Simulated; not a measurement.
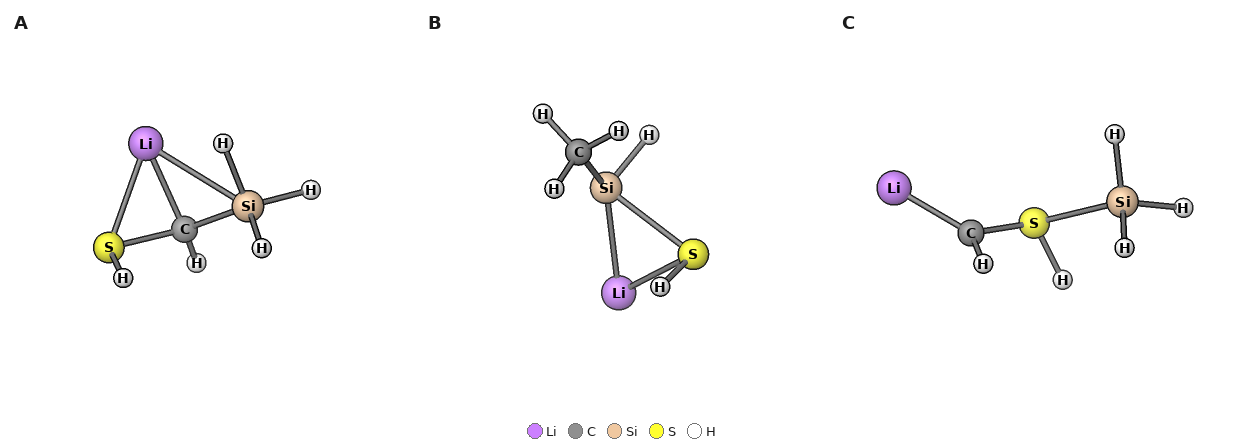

3 stationary structures of one formula. Geometries: PBE0-D4/def2-TZVP. Electronic energies: r2SCAN-D4/def2-TZVPP, without zero-point energy. No frequency run is at hand to confirm each as a minimum. Each is one conformer, not always the lowest.

Question: Rank them by energy, lowest first.

Answer: B is lowest; A lies 1.114 eV above it, C lies 3.782 eV above it.

Run times: 3 timed runs behind this (r2SCAN-D4/def2-TZVPP; inputs of 9 atoms) took 4.7 s of wall time each, on 2 threads of Intel Xeon Platinum 8175M. The hosts were shared, so the times are rough. The program was a development build.
